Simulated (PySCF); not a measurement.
# C₆N₆Ni (-3): ligand-field states

Wanted: ligand-field states for C₆N₆Ni (-3).

Computed with PySCF 2.14.0 and routines of our own; the level stands in each step. Atoms count from 0.

### Step 1. The starting structure

13 atoms, charge -3, states of the metal's open shell are computed; geometry from: model geometry, bond lengths from ionic radii.

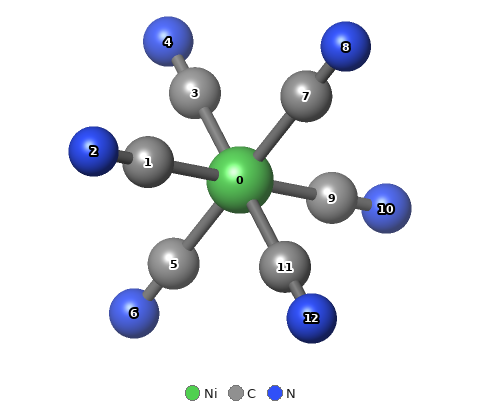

The starting geometry (nickel green, carbon grey, nitrogen blue); sticks join atoms by distance alone.

### Step 2. Ligand-field states: state-averaged CASSCF in water

What the job is given:

```
{"job": {"kind": "lf", "basis": {"metal": "x2c-TZVPall", "ligand": "x2c-SVPall"}, "nevpt": true, "solvent": "water"}, "charge": -3, "metal": "Ni", "open_shell": "d7"}
Ni     0.000000     0.000000     0.000000
C      1.385929    -0.800167     1.131607
N      2.209708    -1.275776     1.804220
C      0.000000     1.600333     1.131607
N      0.000000     2.551551     1.804220
C     -1.385929    -0.800167     1.131607
N     -2.209708    -1.275776     1.804220
C      1.385929     0.800167    -1.131607
N      2.209708     1.275776    -1.804220
C     -1.385929     0.800167    -1.131607
N     -2.209708     1.275776    -1.804220
C     -0.000000    -1.600333    -1.131607
N     -0.000000    -2.551551    -1.804220
```

Level: state-averaged CASSCF of the metal d shell, SC-NEVPT2 on the averaged canonical orbitals, state-interaction spin-orbit coupling.

Command:

```bash
$ OMP_NUM_THREADS=1 python lf_run.py task.json out
```

This one command runs all jobs of the session in turn.

Output:

```text
basis functions 216, electrons 109, active (7e, 5o)
stage 1: DIIS on the effective Fock matrix, level shift 0.30
cycle   1  E = -2050.7421939720  dE = -2.051e+03  max|g| = 5.341e+00
cycle   2  E = -2028.1902193371  dE =  2.255e+01  max|g| = 9.126e+00
cycle   3  E = -1973.0275778250  dE =  5.516e+01  max|g| = 1.182e+01
cycle   4  E = -2069.8928558670  dE = -9.687e+01  max|g| = 1.990e+00
cycle   5  E = -2071.3762942047  dE = -1.483e+00  max|g| = 7.787e-01
cycle   6  E = -2071.4103991029  dE = -3.410e-02  max|g| = 9.580e-01
cycle   7  E = -2072.3250974410  dE = -9.147e-01  max|g| = 2.124e-01
cycle   8  E = -2072.4143456749  dE = -8.925e-02  max|g| = 1.106e-01
cycle   9  E = -2072.5149069037  dE = -1.006e-01  max|g| = 1.429e-01
cycle  10  E = -2072.5831081147  dE = -6.820e-02  max|g| = 1.026e-01
cycle  11  E = -2072.6205469512  dE = -3.744e-02  max|g| = 1.043e-01
...
cycle  35  E = -2072.8919838883  dE = -1.125e-02  max|g| = 5.780e-02
cycle  36  E = -2072.8928358570  dE = -8.520e-04  max|g| = 4.709e-02
cycle  37  E = -2072.8947965705  dE = -1.961e-03  max|g| = 4.219e-03
cycle  38  E = -2072.8948470948  dE = -5.052e-05  max|g| = 2.821e-03
cycle  39  E = -2072.8948686363  dE = -2.154e-05  max|g| = 1.464e-03
cycle  40  E = -2072.8948732953  dE = -4.659e-06  max|g| = 3.831e-04
cycle  41  E = -2072.8948745606  dE = -1.265e-06  max|g| = 1.697e-04
cycle  42  E = -2072.8948746397  dE = -7.906e-08  max|g| = 7.908e-05
cycle  43  E = -2072.8948746622  dE = -2.252e-08  max|g| = 2.723e-05
cycle  44  E = -2072.8948746638  dE = -1.604e-09  max|g| = 1.046e-05
cycle  45  E = -2072.8948746641  dE = -2.724e-10  max|g| = 3.371e-06
converged average energy = -2072.8948746641

 mult deg   label        CASSCF/cm-1   NEVPT2/cm-1
   2   2   2Eg                 0.0           0.0
   4   3   4T1g              626.3       24383.6
   2   3   2T2g            16829.2       38068.4
   2   3   2T1g            17605.7       39119.3
   2   3   2T1g            23355.7       43934.4
   4   3   4T2g            19998.1       58293.9
   2   3   2T2g            34154.2       61658.0
   4   3   4T1g            34547.8       69265.5
   2   3   2T2g            47256.5       74316.3
   2   1   2A1g            38947.1       75878.5
   2   3   2T1g            42658.4       78656.0
   2   2   2Eg             45817.7       81583.7
   2   3   2T1g            50759.1       84213.4
   2   3   2T2g            53041.1       87014.6
   2   1   2A2g            60825.5       93164.8
   4   1   4A2g            44569.3       93617.0
   2   2   2Eg             63915.6      107046.5
   2   3   2T1g            72171.4      116888.6
   2   2   2Eg             88103.8      119473.9
   2   3   2T2g            94892.7      132644.4

spin-orbit levels / cm-1
      0.00  x4  2Eg 1.00
  23668.05  x2  4T1g 1.00
  24102.92  x4  4T1g 1.00
  24864.60  x2  4T1g 1.00
  24872.24  x4  4T1g 1.00
  37854.58  x2  2T2g 0.92 2T1g 0.08
  37854.68  x2  2T2g 0.92 2T1g 0.08
  38282.65  x2  2T2g 1.00
  39096.81  x2  2T1g 0.92 2T2g 0.08
  39096.89  x2  2T1g 0.92 2T2g 0.08
  39467.68  x2  2T1g 1.00
  43803.25  x4  2T1g 0.99
  44294.04  x2  2T1g 1.00
  58175.52  x4  4T2g 1.00
  58184.85  x2  4T2g 1.00
  58476.81  x4  4T2g 1.00
  58635.12  x2  4T2g 1.00
  61511.94  x2  2T2g 0.99
  61783.41  x4  2T2g 0.99
  69045.03  x4  4T1g 1.00
  69058.30  x2  4T1g 0.99
  69517.62  x4  4T1g 1.00
```

Run time: 45 s. Hardware: 1 thread of Arm Neoverse V1, shared host; peak memory 0.61 GiB.

Warnings kept with the result: strongly covalent, metal-shell active space is small for this complex.

In short:

```csv
quantity,value
spin-orbit constant ζ,646 cm⁻¹
```

Powder susceptibility:

```csv
T (K),χT (cm³ K/mol),μ(eff)
2,0.395,1.78
5,0.395,1.78
10,0.395,1.78
20,0.396,1.78
30,0.396,1.78
50,0.397,1.78
75,0.398,1.78
100,0.400,1.79
150,0.402,1.79
200,0.405,1.80
250,0.407,1.80
300,0.409,1.81
```

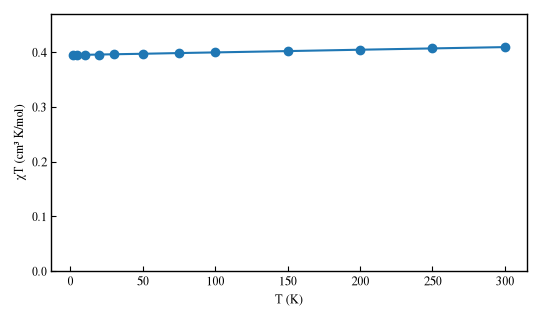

χT against temperature.

### Step 3. Ligand-field states: state-averaged CASSCF (polar angle and twist at [50, 60]°) in water

What the job is given:

```
{"job": {"kind": "lf", "basis": {"metal": "x2c-TZVPall", "ligand": "x2c-SVPall"}, "nevpt": true, "solvent": "water", "reuse": true}, "charge": -3, "metal": "Ni", "open_shell": "d7"}
Ni     0.000000     0.000000     0.000000
C      1.300291    -0.750724     1.259864
N      2.073169    -1.196944     2.008711
C      0.000000     1.501447     1.259864
N      0.000000     2.393889     2.008711
C     -1.300291    -0.750724     1.259864
N     -2.073169    -1.196944     2.008711
C      1.300291     0.750724    -1.259864
N      2.073169     1.196944    -2.008711
C     -1.300291     0.750724    -1.259864
N     -2.073169     1.196944    -2.008711
C     -0.000000    -1.501447    -1.259864
N     -0.000000    -2.393889    -2.008711
```

With the program's defaults for keys left out, this is: state-averaged CASSCF of the metal d shell, SC-NEVPT2 on the averaged canonical orbitals, state-interaction spin-orbit coupling.

Output:

```text
basis functions 216, electrons 109, active (7e, 5o)
start from the orbitals of the previous structure
stage 1: DIIS on the effective Fock matrix, level shift 0.30
cycle   1  E = -2063.8635524022  dE = -2.064e+03  max|g| = 3.790e+00
cycle   2  E = -2071.9431723869  dE = -8.080e+00  max|g| = 7.477e-01
cycle   3  E = -2072.6756268344  dE = -7.325e-01  max|g| = 2.452e-01
cycle   4  E = -2071.7119809731  dE =  9.636e-01  max|g| = 7.050e-01
cycle   5  E = -2071.9022192658  dE = -1.902e-01  max|g| = 5.274e-01
cycle   6  E = -2072.0559250975  dE = -1.537e-01  max|g| = 4.722e-01
cycle   7  E = -2072.1783971181  dE = -1.225e-01  max|g| = 4.056e-01
cycle   8  E = -2072.4383239071  dE = -2.599e-01  max|g| = 2.894e-01
cycle   9  E = -2072.8203442534  dE = -3.820e-01  max|g| = 1.015e-01
cycle  10  E = -2072.8465096502  dE = -2.617e-02  max|g| = 8.633e-02
cycle  11  E = -2072.8351352962  dE =  1.137e-02  max|g| = 9.603e-02
cycle  12  E = -2072.8390285651  dE = -3.893e-03  max|g| = 1.339e-01
cycle  13  E = -2072.8139620175  dE =  2.507e-02  max|g| = 1.815e-01
cycle  14  E = -2072.7746987013  dE =  3.926e-02  max|g| = 2.256e-01
cycle  15  E = -2072.6977319308  dE =  7.697e-02  max|g| = 2.826e-01
stage 2: quasi-Newton rotations from the point of smallest gradient
cycle  17  E = -2072.8721880102  dE = -2.568e-02  max|g| = 8.316e-02
cycle  18  E = -2072.8781502880  dE = -5.962e-03  max|g| = 3.477e-02
cycle  19  E = -2072.8804415954  dE = -2.291e-03  max|g| = 7.520e-03
cycle  20  E = -2072.8805404409  dE = -9.885e-05  max|g| = 4.835e-03
cycle  21  E = -2072.8805752210  dE = -3.478e-05  max|g| = 1.503e-03
cycle  22  E = -2072.8805799687  dE = -4.748e-06  max|g| = 7.182e-04
cycle  23  E = -2072.8805812232  dE = -1.254e-06  max|g| = 2.278e-04
cycle  24  E = -2072.8805815663  dE = -3.431e-07  max|g| = 5.471e-05
cycle  25  E = -2072.8805815867  dE = -2.036e-08  max|g| = 3.117e-05
cycle  26  E = -2072.8805815917  dE = -4.958e-09  max|g| = 8.095e-06
converged average energy = -2072.8805815917

 mult deg   label        CASSCF/cm-1   NEVPT2/cm-1
   2   2   2Eg                 0.0           0.0
   4   2   4Eg               126.1       24408.5
   4   1   4A2g             1465.8       25713.1
   2   1   2A1g            16358.8       38123.9
   2   2   2Eg             16708.1       38520.4
   2   2   2Eg             17458.4       39499.8
   2   1   2A2g            17643.2       39540.2
   2   2   2Eg             22943.5       44072.1
   2   1   2A2g            23366.9       44558.6
   4   1   4A1g            19728.4       58829.1
   4   2   4Eg             20059.0       59117.8
   2   2   2Eg             33436.4       61124.8
   2   1   2A1g            35232.2       64062.6
   4   1   4A2g            32858.3       68705.3
   4   2   4Eg             35011.7       70534.8
   2   1   2A1g            46254.2       73390.1
   2   2   2Eg             47130.0       75312.1
   2   1   2A1g            38937.9       76560.6
   2   2   2Eg             42607.4       79134.0
   2   1   2A2g            42408.5       79274.2
   2   2   2Eg             45744.8       82293.9
   2   1   2A2g            49208.1       83761.3
   2   2   2Eg             51061.6       86008.6
   2   2   2Eg             52615.2       86545.3
   2   1   2A1g            54047.9       88610.4
   2   1   2A2g            60634.7       93746.0
   4   1   4A2g            45112.5       94628.7
   2   2   2Eg             64222.1      108128.9
   2   2   2Eg             71690.1      117556.7
   2   1   2A2g            73454.9      118618.2
   2   2   2Eg             87546.5      119888.0
   2   1   2A1g            93195.8      131926.8
   2   2   2Eg             96335.0      134812.1

spin-orbit levels / cm-1
      0.00  x2  2Eg 1.00
     94.96  x2  2Eg 1.00
  23905.80  x2  4Eg 0.95 4A2g 0.05
  24230.14  x2  4Eg 0.96 4A2g 0.04
  24550.06  x2  4Eg 0.92 4A2g 0.07
  24995.17  x2  4Eg 1.00
  25888.02  x2  4A2g 0.92 4Eg 0.07
  25949.25  x2  4A2g 0.92 4Eg 0.08
  38065.14  x2  2A1g 0.91 2A2g 0.04
  38278.61  x2  2Eg 0.93 2Eg 0.06
  38773.99  x2  2Eg 0.95 2A1g 0.04
  39511.66  x2  2A2g 0.51 2Eg 0.42 2A1g 0.05
  39541.84  x2  2Eg 0.94 2Eg 0.06
  39903.61  x2  2Eg 0.55 2A2g 0.44
  44022.91  x2  2Eg 0.99
  44167.46  x2  2Eg 0.79 2A2g 0.20
  44754.22  x2  2A2g 0.79 2Eg 0.20
  58864.92  x2  4A1g 0.87 4Eg 0.13
  58874.58  x2  4A1g 0.82 4Eg 0.17
  59003.24  x2  4Eg 1.00
  59202.67  x2  4Eg 0.82 4A1g 0.17
  59332.11  x2  4Eg 0.92 4A1g 0.07
  59474.42  x2  4Eg 0.94 4A1g 0.06
  61119.14  x2  2Eg 0.99
  61300.00  x2  2Eg 0.99
  64145.24  x2  2A1g 0.99
  68755.14  x2  4A2g 0.97
  68800.32  x2  4A2g 0.98
  70355.51  x2  4Eg 1.00
  70567.77  x2  4Eg 0.98
```

It took 28 s on 1 thread of Arm Neoverse V1, shared host; peak memory 0.62 GiB.

Warnings kept with the result: strongly covalent, metal-shell active space is small for this complex.

In short:

```csv
quantity,value
spin-orbit constant ζ,645 cm⁻¹
```

Powder susceptibility:

```csv
T (K),χT (cm³ K/mol),μ(eff)
2,0.098,0.89
20,0.169,1.16
100,0.342,1.65
300,0.398,1.78
```

### Step 4. Ligand-field states: state-averaged CASSCF (polar angle and twist at [59, 60]°) in water

What the job is given:

```
{"job": {"kind": "lf", "basis": {"metal": "x2c-TZVPall", "ligand": "x2c-SVPall"}, "nevpt": true, "solvent": "water", "reuse": true}, "charge": -3, "metal": "Ni", "open_shell": "d7"}
Ni     0.000000     0.000000     0.000000
C      1.454964    -0.840024     1.009475
N      2.319777    -1.339324     1.609494
C      0.000000     1.680048     1.009475
N      0.000000     2.678648     1.609494
C     -1.454964    -0.840024     1.009475
N     -2.319777    -1.339324     1.609494
C      1.454964     0.840024    -1.009475
N      2.319777     1.339324    -1.609494
C     -1.454964     0.840024    -1.009475
N     -2.319777     1.339324    -1.609494
C     -0.000000    -1.680048    -1.009475
N     -0.000000    -2.678648    -1.609494
```

With the program's defaults for keys left out, this is: state-averaged CASSCF of the metal d shell, SC-NEVPT2 on the averaged canonical orbitals, state-interaction spin-orbit coupling.

Output:

```text
basis functions 216, electrons 109, active (7e, 5o)
start from the orbitals of the previous structure
stage 1: DIIS on the effective Fock matrix, level shift 0.30
cycle   1  E = -2056.0376243310  dE = -2.056e+03  max|g| = 3.563e+00
cycle   2  E = -2070.5981886463  dE = -1.456e+01  max|g| = 7.952e-01
cycle   3  E = -2072.2254751735  dE = -1.627e+00  max|g| = 8.253e-01
cycle   4  E = -2072.1554071429  dE =  7.007e-02  max|g| = 3.500e-01
cycle   5  E = -2072.5621024114  dE = -4.067e-01  max|g| = 2.348e-01
cycle   6  E = -2072.8295117345  dE = -2.674e-01  max|g| = 9.511e-02
cycle   7  E = -2072.8628231959  dE = -3.331e-02  max|g| = 1.013e-01
cycle   8  E = -2072.7327253584  dE =  1.301e-01  max|g| = 1.943e-01
cycle   9  E = -2072.3128569822  dE =  4.199e-01  max|g| = 4.307e-01
cycle  10  E = -2071.9789319554  dE =  3.339e-01  max|g| = 6.866e-01
cycle  11  E = -2071.7417035377  dE =  2.372e-01  max|g| = 8.508e-01
cycle  12  E = -2071.6619223988  dE =  7.978e-02  max|g| = 8.926e-01
cycle  13  E = -2071.6466512399  dE =  1.527e-02  max|g| = 8.826e-01
cycle  14  E = -2071.6529026306  dE = -6.251e-03  max|g| = 8.549e-01
cycle  15  E = -2071.6367715966  dE =  1.613e-02  max|g| = 8.715e-01
stage 2: quasi-Newton rotations from the point of smallest gradient
cycle  17  E = -2072.8771964217  dE = -4.768e-02  max|g| = 3.434e-02
cycle  18  E = -2072.8815844570  dE = -4.388e-03  max|g| = 2.524e-02
cycle  19  E = -2072.8836623233  dE = -2.078e-03  max|g| = 7.507e-03
cycle  20  E = -2072.8838300655  dE = -1.677e-04  max|g| = 5.743e-03
cycle  21  E = -2072.8838911471  dE = -6.108e-05  max|g| = 2.504e-03
cycle  22  E = -2072.8839114742  dE = -2.033e-05  max|g| = 6.226e-04
cycle  23  E = -2072.8839138445  dE = -2.370e-06  max|g| = 2.775e-04
cycle  24  E = -2072.8839144602  dE = -6.157e-07  max|g| = 1.007e-04
cycle  25  E = -2072.8839145604  dE = -1.002e-07  max|g| = 5.118e-05
cycle  26  E = -2072.8839145779  dE = -1.748e-08  max|g| = 2.355e-05
cycle  27  E = -2072.8839145793  dE = -1.425e-09  max|g| = 9.530e-06
converged average energy = -2072.8839145793

 mult deg   label        CASSCF/cm-1   NEVPT2/cm-1
   2   2   2Eg                 0.0           0.0
   4   1   4A2g             -282.5       23823.2
   4   2   4Eg               997.2       25130.7
   2   2   2Eg             16470.3       38108.6
   2   1   2A1g            16965.4       38576.8
   2   1   2A2g            17298.1       39265.8
   2   2   2Eg             17640.5       39449.4
   2   1   2A2g            23052.8       43978.9
   2   2   2Eg             23171.9       44212.4
   4   2   4Eg             19856.3       58733.0
   4   1   4A1g            20146.0       58963.5
   2   1   2A1g            32570.6       59822.1
   2   2   2Eg             34790.4       62976.3
   4   2   4Eg             33924.6       69184.7
   4   1   4A2g            34958.6       70926.3
   2   2   2Eg             46354.0       74299.8
   2   1   2A1g            47897.4       76003.5
   2   1   2A1g            38934.5       76392.1
   2   2   2Eg             42439.8       78826.0
   2   1   2A2g            42788.3       79223.5
   2   2   2Eg             45724.0       81838.9
   2   2   2Eg             50140.6       84304.9
   2   1   2A2g            51720.7       85319.1
   2   1   2A1g            51939.0       86696.7
   2   2   2Eg             53347.4       87656.7
   2   1   2A2g            60580.5       93544.1
   4   1   4A2g            45185.5       94230.5
   2   2   2Eg             64268.1      107860.0
   2   1   2A2g            71411.6      117179.5
   2   2   2Eg             72671.8      117763.5
   2   2   2Eg             87581.7      119863.6
   2   2   2Eg             94613.2      132813.2
   2   1   2A1g            96633.1      134944.3

spin-orbit levels / cm-1
      0.00  x2  2Eg 1.00
     96.12  x2  2Eg 1.00
  23633.87  x2  4A2g 0.83 4Eg 0.17
  23793.56  x2  4A2g 0.94 4Eg 0.06
  24884.32  x2  4Eg 0.97
  25280.34  x2  4Eg 0.86 4A2g 0.14
  25442.55  x2  4Eg 0.94 4A2g 0.06
  25598.18  x2  4Eg 1.00
  38013.61  x2  2Eg 0.93 2Eg 0.06
  38040.87  x2  2Eg 0.78 2A1g 0.16 2A2g 0.04
  38684.37  x2  2A1g 0.78 2Eg 0.20
  39344.69  x2  2A2g 0.79 2Eg 0.13 2A1g 0.05
  39449.55  x2  2Eg 0.93 2Eg 0.07
  39801.31  x2  2Eg 0.84 2A2g 0.15
  43961.91  x2  2A2g 0.83 2Eg 0.16
  44134.59  x2  2Eg 0.99
  44550.06  x2  2Eg 0.83 2A2g 0.17
  58716.34  x2  4Eg 0.92 4A1g 0.08
  58721.19  x2  4Eg 0.81 4A1g 0.19
  58728.54  x2  4Eg 0.75 4A1g 0.25
  58923.69  x2  4Eg 0.97
  59149.57  x2  4A1g 0.81 4Eg 0.19
  59247.06  x2  4A1g 0.65 4Eg 0.35
  59909.55  x2  2A1g 0.99
  62991.23  x2  2Eg 0.99
  63128.51  x2  2Eg 1.00
  69027.47  x2  4Eg 0.99
  69178.19  x2  4Eg 0.98
  69337.86  x2  4Eg 0.97
  69536.43  x2  4Eg 0.99
```

Wall time 28 s (1 thread of Arm Neoverse V1, shared host); peak memory 0.67 GiB.

Warnings kept with the result: strongly covalent, metal-shell active space is small for this complex.

From this job:

```csv
quantity,value
spin-orbit constant ζ,645 cm⁻¹
```

Powder susceptibility:

```csv
T (K),χT (cm³ K/mol),μ(eff)
2,0.097,0.88
20,0.166,1.15
100,0.341,1.65
300,0.398,1.78
```

(Continued in part 2 of 3.)
